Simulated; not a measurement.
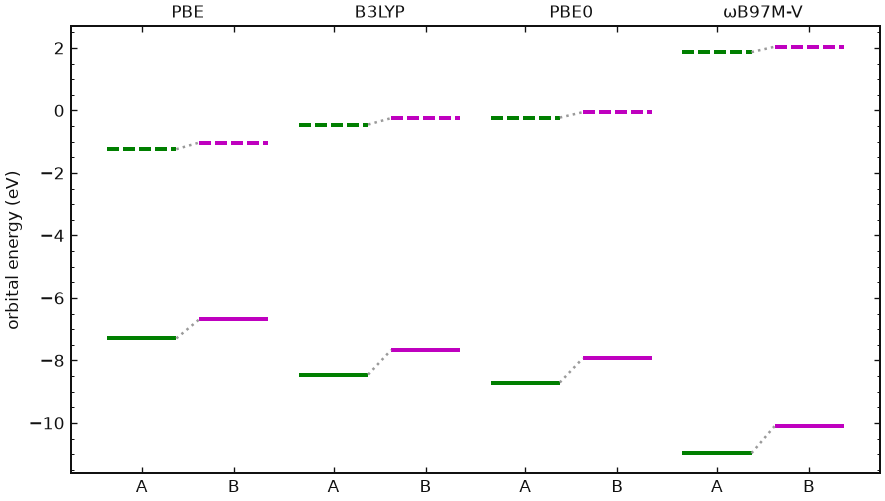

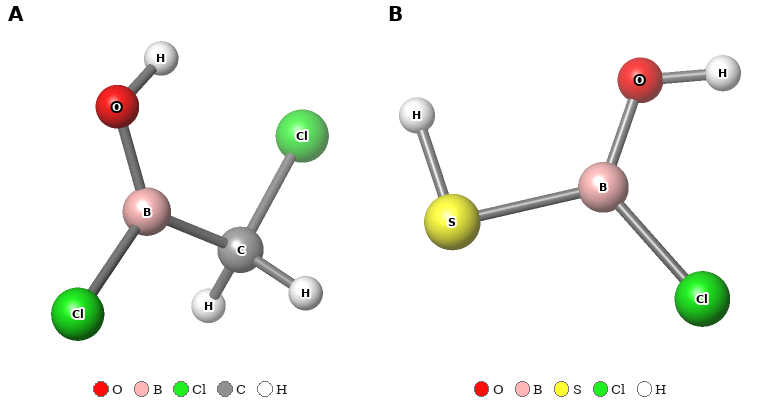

One change: A, CH₃BCl₂O (SMILES OB(Cl)CCl), becomes B, BH₂SOCl (SMILES OB(S)Cl). CH₂Cl (bound through C) on B is replaced by SH. HOMO (solid) and LUMO (dashed) computed in def2-TZVPP at PBE0-D4/def2-TZVP geometries, both minima by their frequencies, gas phase. Empty levels above zero depend strongly on the basis.

### What does the change do to HOMO and LUMO?

PBE: the HOMO rises by 0.61 eV, the LUMO rises by 0.21 eV, and the separation goes from 6.06 to 5.66 eV. B3LYP: the HOMO rises by 0.79 eV, the LUMO rises by 0.21 eV, and the separation goes from 8.00 to 7.42 eV. PBE0: the HOMO rises by 0.78 eV, the LUMO rises by 0.17 eV, and the separation goes from 8.48 to 7.88 eV. ωB97M-V: the HOMO rises by 0.86 eV, the LUMO rises by 0.17 eV, and the separation goes from 12.83 to 12.14 eV.

### Do the functionals agree on the effect?

They agree on the direction for both levels; the HOMO shift lies between 0.61 and 0.86 eV and the LUMO shift between 0.17 and 0.21 eV, while the separations themselves differ by up to 6.8 eV between functionals.

Note: one conformer of each flexible molecule.
